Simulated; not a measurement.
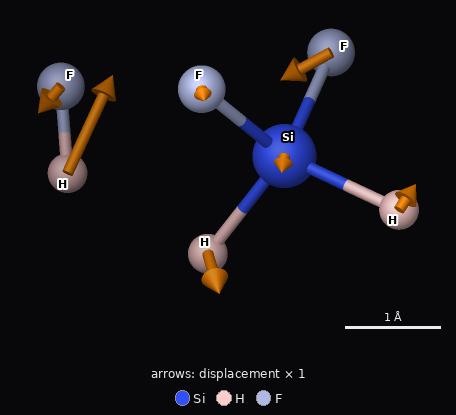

A relaxation of SiH$_{3}$F$_{3}$. The starting structure is drawn; orange arrows show the displacements, at their true length. The two geometries are superimposed by the best rigid fit.

A ball-and-stick model, seen at a tilt.

The run was meant to prepare an end point of a later path (reaction) calculation, from a guessed geometry; whether the relaxed structure still is that end point isn't judged here.

These are results of RKS PBE0/def2-SVP, not measurements. Set-up: no spin polarisation; force threshold 0.03 eV/Å; at most 50 steps.

> Atoms of which element are displaced furthest, and by how much?

Hydrogen: up to 1.17 Å, against 0.62 Å for fluorine.

> What happened in the run?

The atom that moves furthest after the best rigid fit is an H atom (1.17 Å). Largest moves by element: H 1.17 Å, F 0.62 Å, Si 0.21 Å. Some distances before and after: F–Si 1.606 → 1.634 Å, H–Si 1.470 → 1.475 Å, F–H 0.923 → 0.928 Å. Bond angles that change, for instance: F–Si–F 110.3° → 107.2°, H–Si–H 112.2° → 115.1°. After 24 accepted moves (31 points after the start) the energy has fallen by 5.50 kcal/mol. Largest force component: 0.36 eV/Å at the start, 0.0079 eV/Å at the end. The line search rejected the trial steps at points 2, 9, 11, 16, 20, 26, 30 of the run, counted from 0. The forces were under the threshold at step 7 (counted from 0), but the run went on from there.

The PBE0/def2-SVP relaxation behind this (7 atoms in its input) took 36 s (wall time) on one thread of AMD EPYC 9R45 (Zen 5), with a peak memory of 0.15 GiB. Command: `dft run input.yaml --threads 1 --pin off --max-ram 2048MiB --backend cpu --events-out ev --progress --plain --runs-dir out`. The host was shared, so the time is rough. The program was a development build.
